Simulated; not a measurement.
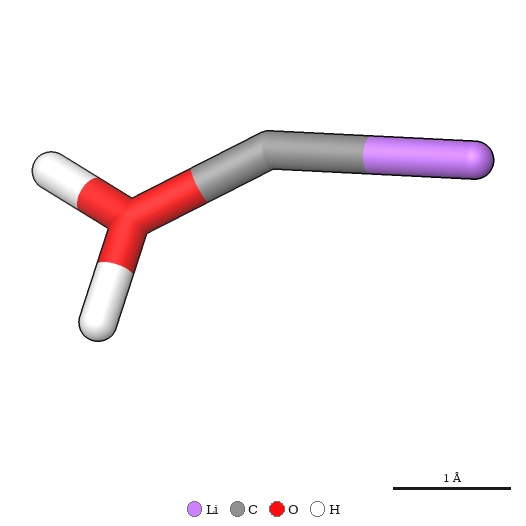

The picture shows a molecular structure as a stick model.

Charge +1, singlet. The geometry was computed by an optimisation with PBE0-D4/def2-TZVP. No frequency run is at hand to confirm it as a minimum.

Which formula does it have?

Answer. CH₂LiO⁺, 5 atoms: 1 carbon, 2 hydrogen, 1 lithium and 1 oxygen.

How many sets of symmetry-equivalent atoms are there?

Answer. 5: 1 Li, 1 C, 1 O, 1 H, 1 H.

Which point group does it belong to?

Answer. Cs.

How many bonds of each kind are drawn?

Answer. 2 O–H, 1 C–Li, 1 C–O. Sticks follow a distance rule.

The PBE0-D4/def2-TZVP run behind this (5 atoms in its input) needed 8.5 s of wall time on 2 threads of Arm Neoverse V2. The host was shared, so the time is rough. The program was a development build.
